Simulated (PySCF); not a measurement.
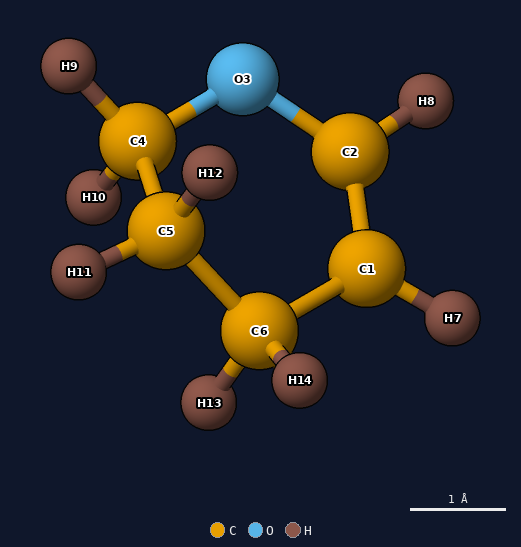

This is the input geometry for a relaxation of C5H8O. The picture is a ball-and-stick view, seen at a tilt.

The start comes from GFN2-xTB. Its atoms were then displaced at random by about 0.01 Å.

Theory: PySCF, PBE0-D3(BJ)/def2-SVP geometry optimisation, gas phase.

```xyz
14

C     1.1011   -0.9508   -0.1976
C     1.5958    0.2258    0.1866
O     0.8904    1.3747    0.4132
C    -0.4108    1.3480    0.0100
C    -1.1233    0.0163    0.3512
C    -0.4034   -1.1025   -0.3726
H     1.7310   -1.7746   -0.3787
H     2.6726    0.3813    0.3614
H    -0.9264    2.1918    0.5393
H    -0.4973    1.5081   -1.0622
H    -2.1831    0.0641    0.0956
H    -1.0413   -0.1330    1.4463
H    -0.6928   -1.0919   -1.4423
H    -0.7196   -2.0724    0.0420
```

Where does the relaxation end?

After 9 geometry steps the energy has fallen by 3.37 kcal/mol. The largest move after the best rigid fit is that of H13, 0.083 Å. Largest moves by element: H 0.083 Å, O 0.054 Å, C 0.045 Å. Some distances before and after: O3–C4 1.362 → 1.415 Å, C1–H7 1.053 → 1.092 Å, C4–C5 1.548 → 1.518 Å, C4–H9 1.122 → 1.099 Å. Among the angles between lasting bonds that change: C2–C1–H7 121.2° → 118.2°, O3–C4–H10 111.4° → 108.7°, C2–C1–C6 119.2° → 121.7°.

History of the run:

| step | E − E(0), kcal/mol |
| --- | --- |
| 0 | 0.00 |
| 1 | -1.03 |
| 2 | -2.92 |
| 3 | -2.86 |
| 4 | -3.20 |
| 5 | -3.28 |
| 6 | -3.31 |
| 7 | -3.35 |
| 8 | -3.36 |
| 9 | -3.37 |

The structure at the end:

```xyz
14

C     1.0794   -0.9260   -0.2285
C     1.6089    0.2337    0.1845
O     0.9133    1.3568    0.4587
C    -0.4361    1.3462    0.0340
C    -1.1260    0.0304    0.3477
C    -0.4030   -1.1160   -0.3536
H     1.7568   -1.7562   -0.4391
H     2.6806    0.3764    0.3467
H    -0.9213    2.1930    0.5393
H    -0.4657    1.5357   -1.0564
H    -2.1841    0.0874    0.0489
H    -1.1048   -0.1245    1.4393
H    -0.7034   -1.1700   -1.4166
H    -0.7017   -2.0818    0.0876
```

The end point in the same view:

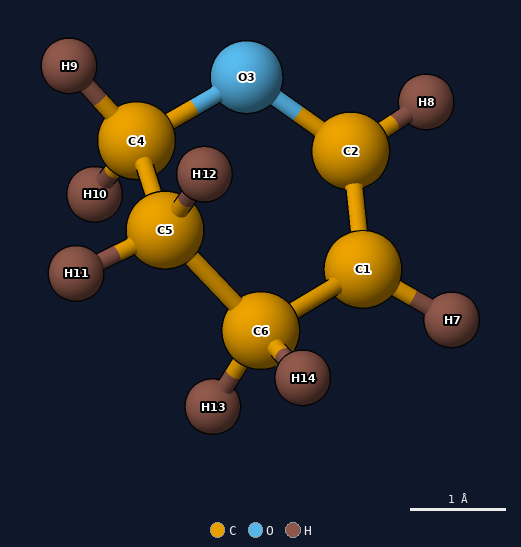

Cost: the PBE0-D3(BJ)/def2-SVP geometry optimisation behind this (14 atoms in its input) took 66 s on one thread of Intel Xeon Platinum 8259CL, with a peak memory of 0.5 GiB. The host was shared, so the time is rough.
